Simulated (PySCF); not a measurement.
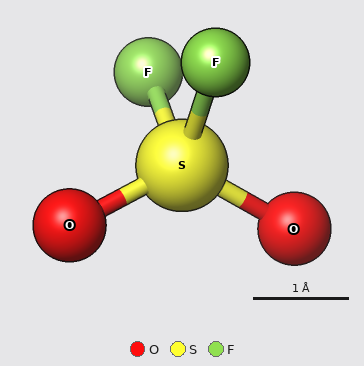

The structure (ball-and-stick view, seen at a tilt). Bond lengths as drawn: F–S 1.54 Å and O–S 1.40 Å.

Excited-state calculation, with input and output: SO2F2

- system: SO2F2, SMILES O=S(=O)(F)F
- method: CIS/6-31G*, RHF (PySCF 2.14.0)

The run did not end well. The geometry comes from this level: PBE0-D4/def2-TZVP.

Input file (input.py)
```python
# O=S(=O)(F)F
from pyscf import gto, tdscf

system = gto.M(
    atom='''
O   -0.388200  -0.151100   1.421700
S    0.070900  -0.096900   0.095900
O    1.129600  -0.862200  -0.418700
F   -1.140900  -0.267600  -0.837400
F    0.328600   1.377800  -0.261400
''',
    charge=0,
    max_memory=40,
    basis='6-31g*',
    verbose=3,
)

myscf = system.RHF()
myscf.conv_tol = 1e-08
myscf.direct_scf_tol = 1e-06
myscf.max_cycle = 60
myscf.kernel()

e_final = myscf.e_tot
print('Final energy', e_final)

td = tdscf.TDA(myscf)
td.nstates = 3
td.kernel()
td.analyze()
roots = td.e * 27.211386
osc = td.oscillator_strength()
print('state   eV      nm      f')
for i, (w, f) in enumerate(zip(roots, osc), 1):
    print('%3d %9.4f %8.1f %9.5f' % (i, w, 1239.842 / w, f))
```

Machine: 1 thread of Arm Neoverse V1, 24 GiB of memory available, shared host.

Launch command:
```bash
OMP_NUM_THREADS=1 python input.py
```

Output
```
SCF not converged.
SCF energy = -746.018288888927
Final energy -746.0182888889267

WARN: Ground state SCF is not converged

Excitation energies (eV)
[10.9369282  11.0770038  11.21925074]

** Singlet excitation energies and oscillator strengths **
state   eV      nm      f
  1   10.9369    113.4   0.01084
  2   11.0770    111.9   0.00000
  3   11.2193    110.5   0.00000
```

What the run reported

| quantity | value |
| --- | --- |
| outcome | not converged |
| total energy | −746.018289 hartree |
| basis functions | 74 |
| HOMO of the SCF reference | −14.98 eV |
| LUMO of the SCF reference | 5.37 eV |
| lowest excitation | 10.94 eV |
| wall time | 13 s |
| peak memory | 0.13 GiB |

Diagnosis

The run did not converge. Its last values aren't those of a finished run.
